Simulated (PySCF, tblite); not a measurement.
# C2H4BrF: NMR shieldings

Wanted: NMR shieldings for C2H4BrF (`FCCBr`).

Computed with tblite 0.8.0 and PySCF 2.14.0 and routines of our own; the level stands in each step. Atoms count from 0.

## Step 1: The system as given

8 atoms, charge 0, multiplicity 1; geometry from: force field or distance geometry start.

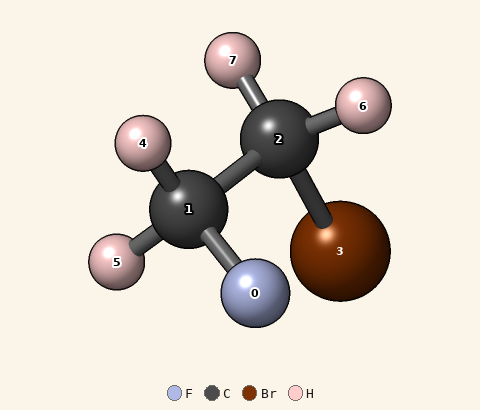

The starting geometry (fluorine light blue, carbon dark grey, bromine brown, hydrogen pink).

## Step 2: Relaxing the molecule with GFN2-xTB

What the job is given:

```
{"job": {"kind": "relax", "xc": "GFN2-xTB", "basis": "xTB"}, "charge": 0, "multiplicity": 1}
F      1.364500     0.474600     0.970500
C      0.763900     0.069500    -0.194800
C     -0.670800    -0.278000     0.081200
Br    -1.714100     1.358500     0.370800
H      1.311200    -0.823400    -0.516200
H      0.884900     0.855900    -0.933200
H     -0.797200    -0.881200     0.972900
H     -1.133300    -0.766500    -0.775800
```

Launch:

```console
$ OMP_NUM_THREADS=1 python heavy_run.py task.json out
```

The driver reads the jobs from task.json and runs them one after another.

The log of the run:

```text
step      E/eV     max force
  0    -411.64790    0.696
  1    -411.65769    0.254
  2    -411.66050    0.133
  3    -411.66199    0.098
  4    -411.66265    0.085
  5    -411.66320    0.063
  6    -411.66345    0.046
  7    -411.66369    0.050
  8    -411.66402    0.074
  9    -411.66440    0.076
 10    -411.66464    0.044
 11    -411.66474    0.034
 12    -411.66480    0.029
 13    -411.66486    0.023
 14    -411.66491    0.019
 15    -411.66493    0.015
 16    -411.66494    0.015
 17    -411.66497    0.017
 18    -411.66504    0.035
 19    -411.66515    0.053
 20    -411.66533    0.060
 21    -411.66549    0.043
 22    -411.66560    0.028
 23    -411.66566    0.025
 24    -411.66569    0.017
 25    -411.66572    0.014
 26    -411.66575    0.012
 27    -411.66576    0.014
 28    -411.66577    0.012
 29    -411.66579    0.012
 30    -411.66580    0.008
```

Step by step:

| step | energy from step 0 (eV) | largest force (eV/Å) |
| --- | --- | --- |
| 0 | 0.0000 | 0.6960 |
| 1 | -0.0098 | 0.2544 |
| 2 | -0.0126 | 0.1326 |
| 3 | -0.0141 | 0.0976 |
| 4 | -0.0147 | 0.0851 |
| 5 | -0.0153 | 0.0634 |
| 6 | -0.0156 | 0.0456 |
| 7 | -0.0158 | 0.0499 |
| 8 | -0.0161 | 0.0740 |
| 9 | -0.0165 | 0.0764 |
| 10 | -0.0167 | 0.0442 |
| 11 | -0.0168 | 0.0342 |
| 12 | -0.0169 | 0.0289 |
| 13 | -0.0170 | 0.0233 |
| 14 | -0.0170 | 0.0185 |
| 15 | -0.0170 | 0.0149 |
| 16 | -0.0170 | 0.0151 |
| 17 | -0.0171 | 0.0168 |
| 18 | -0.0171 | 0.0349 |
| 19 | -0.0172 | 0.0527 |
| 20 | -0.0174 | 0.0595 |
| 21 | -0.0176 | 0.0426 |
| 22 | -0.0177 | 0.0275 |
| 23 | -0.0178 | 0.0254 |
| 24 | -0.0178 | 0.0166 |
| 25 | -0.0178 | 0.0137 |
| 26 | -0.0179 | 0.0122 |
| 27 | -0.0179 | 0.0136 |
| 28 | -0.0179 | 0.0120 |
| 29 | -0.0179 | 0.0116 |
| 30 | -0.0179 | 0.0081 |

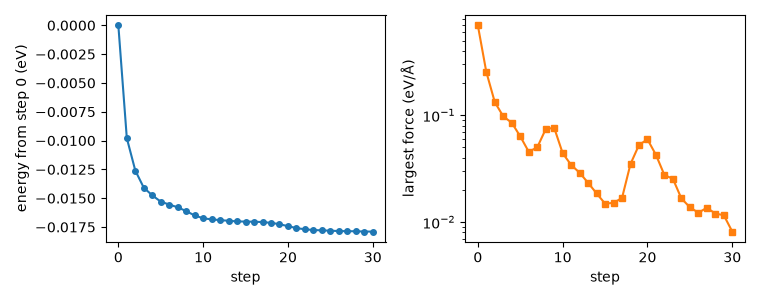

Energy and force, step by step.

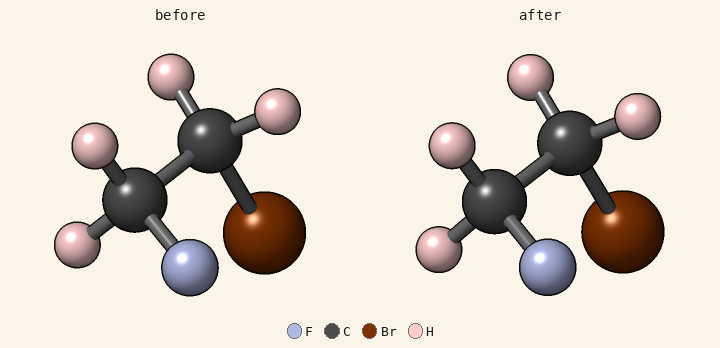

Before and after, at one scale.

Distances of close pairs at the start and the end, largest changes first:

| bond | before (Å) | after (Å) | change (Å) |
| --- | --- | --- | --- |
| C1–C2 | 1.502 | 1.516 | +0.014 |
| C1–H5 | 1.085 | 1.095 | +0.010 |
| C2–Br3 | 1.962 | 1.955 | -0.008 |
| C2–H6 | 1.084 | 1.089 | +0.005 |
| F0–C1 | 1.372 | 1.368 | -0.004 |
| C1–H4 | 1.095 | 1.097 | +0.001 |
| C2–H7 | 1.089 | 1.088 | -0.001 |

The next job starts from the end point, and lists it.

## Step 3: Vibrational analysis with GFN2-xTB

What the job is given:

```
{"job": {"kind": "ir", "xc": "GFN2-xTB", "basis": "xTB"}, "charge": 0, "multiplicity": 1}
F      1.406425     0.431101     0.970060
C      0.772536     0.063554    -0.185091
C     -0.684602    -0.258871     0.082050
Br    -1.762651     1.352452     0.330108
H      1.289321    -0.829196    -0.557753
H      0.888658     0.889111    -0.895096
H     -0.784399    -0.846345     0.993814
H     -1.116232    -0.792394    -0.762657
```

The log of the run:

```text
mode    cm-1     km/mol
  1      80.6      5.20
  2     248.5      0.62
  3     427.8     13.17
  4     546.0     30.07
  5     837.0      6.36
  6     958.8      4.07
  7    1015.7     22.46
  8    1077.5     35.11
  9    1155.9     12.70
 10    1213.9      1.10
 11    1252.5     40.04
 12    1324.5      6.77
 13    1408.4      8.59
 14    1436.4      6.73
 15    2933.7     21.35
 16    2957.1     13.30
 17    3007.8      3.94
 18    3014.0      2.23
```

The strongest bands and the atoms that carry them (share of the mass-weighted mode):

| cm⁻¹ | km/mol | atoms |
| --- | --- | --- |
| 428 | 13.2 | C1 25 %, F0 24 %, C2 19 %, H6 16 % |
| 546 | 30.1 | C2 66 %, Br3 13 % |
| 1016 | 22.5 | C1 28 %, H6 19 %, F0 15 %, H7 14 % |
| 1078 | 35.1 | C1 45 %, C2 23 %, F0 14 % |
| 1156 | 12.7 | H6 34 %, H7 28 %, H5 17 %, C1 14 % |
| 1252 | 40.0 | H6 36 %, H7 23 %, H4 17 %, C2 16 % |
| 2934 | 21.4 | H4 92 % |
| 2957 | 13.3 | H5 91 % |

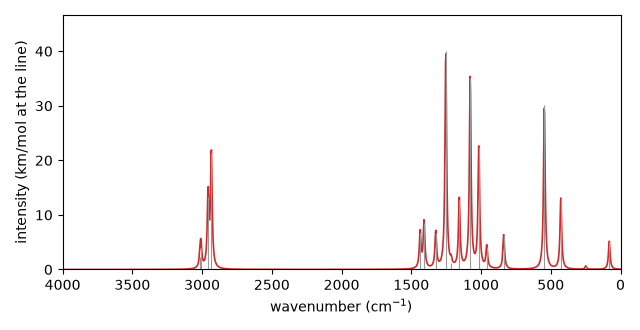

The infrared spectrum from these modes, unscaled. Lines are broadened to a width of 14 cm⁻¹ (Lorentzian).

## Step 4: Relaxing the molecule at PBE0-D3(BJ)/def2-SVP

What the job is given:

```
{"job": {"xc": "PBE0", "basis": "def2-SVP", "d3": "d3bj", "grid": 1, "maxiter": 30, "shake": 0.01, "kind": "geom"}, "charge": 0, "multiplicity": 1}
F      1.426830     0.405540     0.974240
C      0.766860     0.059030    -0.187250
C     -0.704800    -0.261190     0.073400
Br    -1.729420     1.354710     0.326580
H      1.286510    -0.835880    -0.568300
H      0.884750     0.893930    -0.897480
H     -0.774820    -0.848340     0.994060
H     -1.100770    -0.786940    -0.767710
```

The log of the run:

```text
step   0  E = -2751.67696661  max force = 0.028817
step   1  E = -2751.67899272  max force = 0.006308
step   2  E = -2751.67940505  max force = 0.002202
step   3  E = -2751.67944844  max force = 0.001065
step   4  E = -2751.67945206  max force = 0.000217
optimisation converged
```

Run time: 14 s. Hardware: 1 thread of Arm Neoverse V1, shared host; peak memory 0.38 GiB.

The steps of the relaxation:

| step | energy from step 0 (eV) | largest force component (eV/Å) |
| --- | --- | --- |
| 0 | 0.0000 | 1.4818 |
| 1 | -0.0551 | 0.3244 |
| 2 | -0.0664 | 0.1132 |
| 3 | -0.0675 | 0.0548 |
| 4 | -0.0676 | 0.0112 |

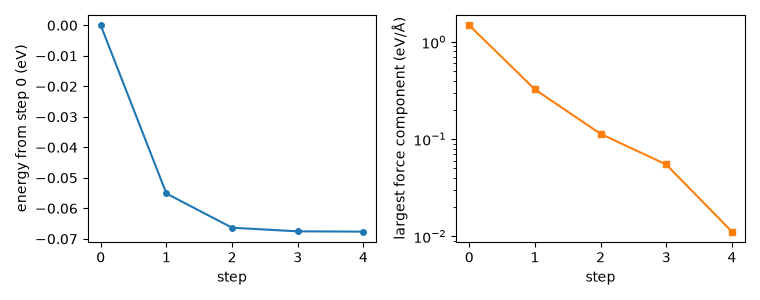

Energy and largest force along the relaxation.

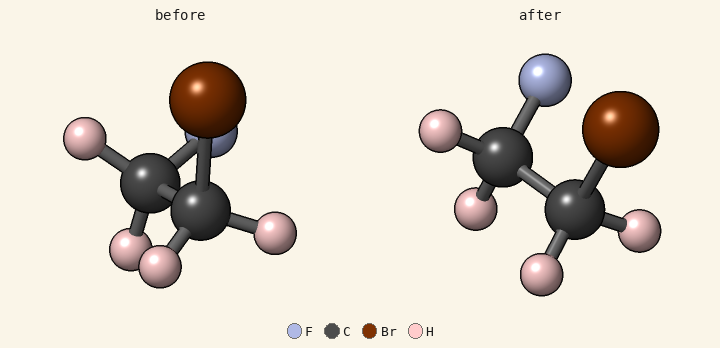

Before and after, at one scale.

Close pairs (by a distance rule), those that changed most:

| bond | before (Å) | after (Å) | change (Å) |
| --- | --- | --- | --- |
| C2–H7 | 1.068 | 1.098 | +0.030 |
| C1–C2 | 1.528 | 1.504 | -0.024 |
| F0–C1 | 1.380 | 1.364 | -0.016 |
| C2–Br3 | 1.930 | 1.939 | +0.009 |
| C2–H6 | 1.094 | 1.098 | +0.004 |
| C1–H4 | 1.103 | 1.106 | +0.003 |
| C1–H5 | 1.102 | 1.103 | +0.001 |

The final coordinates are the input of the step that follows.

| at the end point | value |
| --- | --- |
| point group (found at 0.08 Å tolerance) | C1 |
| rotational constants (GHz, main isotopes) | 12.638, 2.227, 2.004 |
| dipole moment (D) | 2.62 |

## Step 5: NMR shieldings: PBE0/pcJ-1 Br:dyall-v2z (PBE0), spin–orbit

What the job is given:

```
{"job": {"kind": "hnmr", "xc": "PBE0", "basis": {"default": "pcJ-1", "Br": "dyall-v2z"}, "rel": "so"}, "charge": 0, "multiplicity": 1}
F      1.219890     1.087049     0.643626
C      0.653689     0.317715    -0.330684
C     -0.506024    -0.474048     0.208378
Br    -1.972027     0.657075     0.784170
H      1.412296    -0.391659    -0.711624
H      0.332828     0.967309    -1.162379
H     -0.203495    -1.064070     1.083448
H     -0.903713    -1.146277    -0.563282
```

Level: PBE0/pcJ-1 Br:dyall-v2z GIAO NMR shielding, X2C with spin-orbit coupling, screened-nuclear two-electron part, Gaussian nuclei, gas phase.

The log of the run:

```text
spin-free SCF
coarse grid: 32880 points
cycle   1  E = -2784.3639610742  dE =  1.876e-01  |g| = 4.936e-01  |ddm| = 2.148e+00
cycle   2  E = -2784.3342429273  dE =  2.972e-02  |g| = 6.585e-01  |ddm| = 7.755e-01
cycle   3  E = -2784.3989731806  dE = -6.473e-02  |g| = 6.797e-02  |ddm| = 4.586e-01
cycle   4  E = -2784.3995967118  dE = -6.235e-04  |g| = 2.077e-02  |ddm| = 4.747e-02
cycle   5  E = -2784.3996685356  dE = -7.182e-05  |g| = 8.221e-03  |ddm| = 1.867e-02
cycle   6  E = -2784.3996849454  dE = -1.641e-05  |g| = 1.302e-03  |ddm| = 8.117e-03
cycle   7  E = -2784.3996852779  dE = -3.324e-07  |g| = 5.008e-04  |ddm| = 1.623e-03
final grid: 68584 points
cycle   8  E = -2784.3998697245  dE = -7.976e-08  |g| = 7.640e-04  |ddm| = 7.520e-04
cycle   9  E = -2784.3998697226  dE =  1.914e-09  |g| = 5.923e-04  |ddm| = 5.498e-04
cycle  10  E = -2784.3998697468  dE = -2.423e-08  |g| = 1.263e-04  |ddm| = 2.977e-04
cycle  11  E = -2784.3998697478  dE = -1.024e-09  |g| = 4.440e-05  |ddm| = 5.885e-05
converged SCF energy = -2784.3998697478
two-component SCF
cycle   1  E = -2784.3330548869  dE = -2.784e+03  |FDS-SDF| = 2.194e+01
cycle   2  E = -2784.4777745716  dE = -1.447e-01  |FDS-SDF| = 9.657e-02
cycle   3  E = -2784.4779085992  dE = -1.340e-04  |FDS-SDF| = 4.081e-03
cycle   4  E = -2784.4779189115  dE = -1.031e-05  |FDS-SDF| = 1.916e-03
cycle   5  E = -2784.4779202990  dE = -1.388e-06  |FDS-SDF| = 9.873e-04
cycle   6  E = -2784.4779208781  dE = -5.791e-07  |FDS-SDF| = 1.693e-04
cycle   7  E = -2784.4779208955  dE = -1.742e-08  |FDS-SDF| = 1.220e-04
cycle   8  E = -2784.4779208991  dE = -3.574e-09  |FDS-SDF| = 1.240e-05
converged, E = -2784.4779208991

Field gradients (au) and densities at the nuclei (bohr^-3)
atom        Vxx        Vyy        Vzz        centre      nuclear mean
  0 F     -1.4869    -1.5681     3.0550        449.509        449.490
  1 C     -0.1871    -0.2890     0.4762        125.771        125.768
  2 C     -0.1762    -0.2210     0.3973        125.819        125.817
  3 Br    -4.0363    -4.3123     8.3487      40817.414      40757.661
  4 H     -0.1214    -0.1412     0.2627          0.479          0.479
  5 H     -0.1224    -0.1426     0.2651          0.480          0.480
  6 H     -0.1317    -0.1463     0.2780          0.472          0.472
  7 H     -0.1327    -0.1464     0.2790          0.472          0.472
without picture change
  3 Br                           8.6300                     66240.739

Core orbital energies (eV)
atom   shell        mean    spread
  3 Br 1s       -13364.447   0.000
  3 Br 2s        -1753.772   0.000
  3 Br 3s         -246.784   0.000
  3 Br 4s          -22.182   0.000
  3 Br 2p1/2     -1577.394   0.000
  3 Br 2p3/2     -1530.043   0.072
  3 Br 3p1/2      -185.080   0.000
  3 Br 3p3/2      -178.137   0.240
  3 Br 3d3/2       -71.154   0.268
  3 Br 3d5/2       -70.061   0.361

Shielding tensors (ppm)
atom      isotropic    diamagn.    paramagn.     s11        s22        s33       span
  0 F       415.72      468.63      -52.91     379.73     418.45     448.98      69.25
  1 C       101.65      239.83     -138.18      73.58      89.07     142.29      68.71
  2 C       153.63      245.99      -92.36     131.22     159.77     169.91      38.69
  3 Br     2665.29     2985.91     -320.62    2183.36    2529.39    3283.12    1099.76
  4 H        26.69       27.71       -1.02      22.28      26.43      31.37       9.09
  5 H        26.88       27.51       -0.63      22.59      26.71      31.34       8.75
  6 H        27.80       28.35       -0.55      21.40      26.26      35.74      14.35
  7 H        28.30       28.60       -0.30      21.54      27.28      36.07      14.53
```

Wall time 70 s (1 thread of Arm Neoverse V1, shared host); peak memory 1.1 GiB.

From this job:

| quantity | value |
| --- | --- |
| energy from spin-orbit coupling | -0.0781 Eh |

## Step 6: NMR shieldings: KT2/pcJ-1 Br:dyall-v2z (KT2), spin–orbit

Settings changed since step 5:

```diff
@@ -1,2 +1,2 @@
-{"job": {"kind": "hnmr", "xc": "PBE0", "basis": {"default": "pcJ-1", "Br": "dyall-v2z"}, "rel": "so"}, "charge": 0, "multiplicity": 1}
+{"job": {"kind": "hnmr", "xc": "KT2", "basis": {"default": "pcJ-1", "Br": "dyall-v2z"}, "rel": "so"}, "charge": 0, "multiplicity": 1}
 F      1.219890     1.087049     0.643626
```

With the program's defaults for keys left out, this is: KT2/pcJ-1 Br:dyall-v2z GIAO NMR shielding, X2C with spin-orbit coupling, screened-nuclear two-electron part, Gaussian nuclei, gas phase.

The log of the run:

```text
spin-free SCF
coarse grid: 32880 points
cycle   1  E = -2797.6491529723  dE =  1.596e-01  |g| = 1.245e+00  |ddm| = 2.197e+00
cycle   2  E = -2797.5282090025  dE =  1.209e-01  |g| = 1.208e+00  |ddm| = 1.393e+00
cycle   3  E = -2797.6723598113  dE = -1.442e-01  |g| = 5.155e-01  |ddm| = 1.242e+00
cycle   4  E = -2797.7075593721  dE = -3.520e-02  |g| = 1.649e-01  |ddm| = 3.581e-01
cycle   5  E = -2797.7109070299  dE = -3.348e-03  |g| = 3.155e-02  |ddm| = 1.058e-01
cycle   6  E = -2797.7111060340  dE = -1.990e-04  |g| = 1.640e-02  |ddm| = 4.219e-02
cycle   7  E = -2797.7111620513  dE = -5.602e-05  |g| = 2.337e-03  |ddm| = 1.514e-02
cycle   8  E = -2797.7111630105  dE = -9.593e-07  |g| = 6.152e-04  |ddm| = 1.899e-03
final grid: 68584 points
cycle   9  E = -2797.7111003992  dE = -3.169e-06  |g| = 4.049e-02  |ddm| = 1.548e-03
cycle  10  E = -2797.7111001506  dE =  2.485e-07  |g| = 1.897e-03  |ddm| = 2.054e-03
cycle  11  E = -2797.7110992073  dE =  9.434e-07  |g| = 2.924e-03  |ddm| = 3.399e-03
cycle  12  E = -2797.7111005484  dE = -1.341e-06  |g| = 2.438e-04  |ddm| = 2.159e-03
cycle  13  E = -2797.7111005626  dE = -1.422e-08  |g| = 2.962e-05  |ddm| = 2.246e-04
cycle  14  E = -2797.7111005629  dE = -2.065e-10  |g| = 8.310e-06  |ddm| = 3.034e-05
converged SCF energy = -2797.7111005629
two-component SCF
cycle   1  E = -2797.6438899446  dE = -2.798e+03  |FDS-SDF| = 2.202e+01
cycle   2  E = -2797.7893943882  dE = -1.455e-01  |FDS-SDF| = 8.108e-03
cycle   3  E = -2797.7893943029  dE =  8.528e-08  |FDS-SDF| = 2.626e-03
cycle   4  E = -2797.7893942097  dE =  9.322e-08  |FDS-SDF| = 1.855e-03
cycle   5  E = -2797.7893946462  dE = -4.365e-07  |FDS-SDF| = 6.236e-04
cycle   6  E = -2797.7893947295  dE = -8.334e-08  |FDS-SDF| = 5.554e-05
cycle   7  E = -2797.7893947298  dE = -2.974e-10  |FDS-SDF| = 2.419e-05
converged, E = -2797.7893947298

Field gradients (au) and densities at the nuclei (bohr^-3)
atom        Vxx        Vyy        Vzz        centre      nuclear mean
  0 F     -1.5409    -1.6515     3.1925        461.635        461.615
  1 C     -0.1815    -0.2817     0.4632        131.179        131.176
  2 C     -0.1725    -0.2126     0.3851        131.233        131.230
  3 Br    -3.8487    -4.1851     8.0337      41423.171      41358.144
  4 H     -0.1210    -0.1401     0.2611          0.504          0.504
  5 H     -0.1219    -0.1414     0.2633          0.505          0.505
  6 H     -0.1313    -0.1451     0.2764          0.497          0.497
  7 H     -0.1322    -0.1452     0.2774          0.497          0.497
without picture change
  3 Br                           8.3043                     67351.352

Core orbital energies (eV)
atom   shell        mean    spread
  3 Br 1s       -13348.062   0.000
  3 Br 2s        -1739.518   0.000
  3 Br 3s         -239.906   0.000
  3 Br 4s          -19.906   0.000
  3 Br 2p1/2     -1564.676   0.000
  3 Br 2p3/2     -1517.476   0.077
  3 Br 3p1/2      -179.121   0.000
  3 Br 3p3/2      -172.290   0.258
  3 Br 3d3/2       -67.582   0.259
  3 Br 3d5/2       -66.511   0.350

Shielding tensors (ppm)
atom      isotropic    diamagn.    paramagn.     s11        s22        s33       span
  0 F       399.58      472.20      -72.62     363.32     402.95     432.47      69.16
  1 C       102.18      244.07     -141.88      74.38      90.24     141.93      67.55
  2 C       154.48      250.28      -95.80     130.65     160.84     171.94      41.29
  3 Br     2627.20     2992.63     -365.43    2117.29    2490.81    3273.50    1156.21
  4 H        26.44       27.87       -1.42      22.19      26.19      30.96       8.77
  5 H        26.75       27.74       -0.99      22.45      26.60      31.19       8.75
  6 H        27.63       28.65       -1.02      21.09      26.13      35.67      14.58
  7 H        28.03       28.85       -0.83      21.20      27.11      35.77      14.57
```

Run time: 26 s. Hardware: 1 thread of Arm Neoverse V1, shared host; peak memory 0.93 GiB.

From this job:

| quantity | value |
| --- | --- |
| energy from spin-orbit coupling | -0.0783 Eh |

## Step 7: NMR shieldings: B3LYP/pcJ-1 Br:dyall-v2z (B3LYP), spin–orbit

Settings changed since step 6:

```diff
@@ -1,2 +1,2 @@
-{"job": {"kind": "hnmr", "xc": "KT2", "basis": {"default": "pcJ-1", "Br": "dyall-v2z"}, "rel": "so"}, "charge": 0, "multiplicity": 1}
+{"job": {"kind": "hnmr", "xc": "B3LYP", "basis": {"default": "pcJ-1", "Br": "dyall-v2z"}, "rel": "so"}, "charge": 0, "multiplicity": 1}
 F      1.219890     1.087049     0.643626
```

Method: B3LYP/pcJ-1 Br:dyall-v2z GIAO NMR shielding, X2C with spin-orbit coupling, screened-nuclear two-electron part, Gaussian nuclei, gas phase.

The log of the run:

```text
spin-free SCF
coarse grid: 32880 points
cycle   1  E = -2784.8905443786  dE =  1.685e-01  |g| = 4.956e-01  |ddm| = 2.160e+00
cycle   2  E = -2784.8503702853  dE =  4.017e-02  |g| = 7.352e-01  |ddm| = 8.589e-01
cycle   3  E = -2784.9280895477  dE = -7.772e-02  |g| = 6.479e-02  |ddm| = 5.104e-01
cycle   4  E = -2784.9286815398  dE = -5.920e-04  |g| = 2.311e-02  |ddm| = 5.573e-02
cycle   5  E = -2784.9287805846  dE = -9.904e-05  |g| = 1.032e-02  |ddm| = 2.294e-02
cycle   6  E = -2784.9288064861  dE = -2.590e-05  |g| = 2.016e-03  |ddm| = 1.054e-02
cycle   7  E = -2784.9288071705  dE = -6.844e-07  |g| = 5.810e-04  |ddm| = 2.107e-03
final grid: 68584 points
cycle   8  E = -2784.9289394542  dE = -2.403e-08  |g| = 6.495e-04  |ddm| = 7.872e-04
cycle   9  E = -2784.9289394400  dE =  1.416e-08  |g| = 7.493e-04  |ddm| = 6.172e-04
cycle  10  E = -2784.9289394891  dE = -4.904e-08  |g| = 6.225e-05  |ddm| = 3.214e-04
cycle  11  E = -2784.9289394895  dE = -4.929e-10  |g| = 1.217e-05  |ddm| = 3.968e-05
converged SCF energy = -2784.9289394895
two-component SCF
cycle   1  E = -2784.8620560910  dE = -2.785e+03  |FDS-SDF| = 2.195e+01
cycle   2  E = -2785.0070756869  dE = -1.450e-01  |FDS-SDF| = 7.788e-02
cycle   3  E = -2785.0071759000  dE = -1.002e-04  |FDS-SDF| = 3.320e-03
cycle   4  E = -2785.0071826566  dE = -6.757e-06  |FDS-SDF| = 1.991e-03
cycle   5  E = -2785.0071833882  dE = -7.316e-07  |FDS-SDF| = 7.179e-04
cycle   6  E = -2785.0071837188  dE = -3.306e-07  |FDS-SDF| = 1.376e-04
cycle   7  E = -2785.0071837248  dE = -6.033e-09  |FDS-SDF| = 9.719e-05
cycle   8  E = -2785.0071837273  dE = -2.464e-09  |FDS-SDF| = 1.174e-05
converged, E = -2785.0071837273

Field gradients (au) and densities at the nuclei (bohr^-3)
atom        Vxx        Vyy        Vzz        centre      nuclear mean
  0 F     -1.4842    -1.5662     3.0504        449.627        449.607
  1 C     -0.2006    -0.2955     0.4961        125.914        125.912
  2 C     -0.1785    -0.2198     0.3982        125.971        125.968
  3 Br    -4.0858    -4.3730     8.4588      40821.764      40761.817
  4 H     -0.1204    -0.1399     0.2603          0.492          0.492
  5 H     -0.1213    -0.1411     0.2624          0.493          0.493
  6 H     -0.1304    -0.1445     0.2749          0.486          0.486
  7 H     -0.1313    -0.1446     0.2759          0.486          0.486
without picture change
  3 Br                           8.7435                     66250.941

Core orbital energies (eV)
atom   shell        mean    spread
  3 Br 1s       -13352.566   0.000
  3 Br 2s        -1749.130   0.000
  3 Br 3s         -244.456   0.000
  3 Br 4s          -21.699   0.000
  3 Br 2p1/2     -1573.912   0.000
  3 Br 2p3/2     -1526.608   0.074
  3 Br 3p1/2      -183.269   0.000
  3 Br 3p3/2      -176.343   0.245
  3 Br 3d3/2       -70.151   0.268
  3 Br 3d5/2       -69.063   0.361

Shielding tensors (ppm)
atom      isotropic    diamagn.    paramagn.     s11        s22        s33       span
  0 F       410.18      469.34      -59.16     374.28     413.81     442.44      68.16
  1 C        95.29      239.32     -144.03      67.25      82.78     135.83      68.58
  2 C       148.32      245.41      -97.08     125.90     153.66     165.41      39.51
  3 Br     2604.47     2986.13     -381.67    2090.56    2447.66    3275.19    1184.63
  4 H        26.77       27.87       -1.09      22.48      26.61      31.24       8.77
  5 H        26.97       27.70       -0.72      22.74      26.87      31.30       8.56
  6 H        27.92       28.55       -0.63      21.61      26.41      35.74      14.13
  7 H        28.41       28.79       -0.38      21.77      27.45      36.02      14.24
```

Run time: 71 s. Hardware: 1 thread of Arm Neoverse V1, shared host; peak memory 1.2 GiB.

From this job:

| quantity | value |
| --- | --- |
| energy from spin-orbit coupling | -0.0782 Eh |

(Continued in part 2 of 2.)
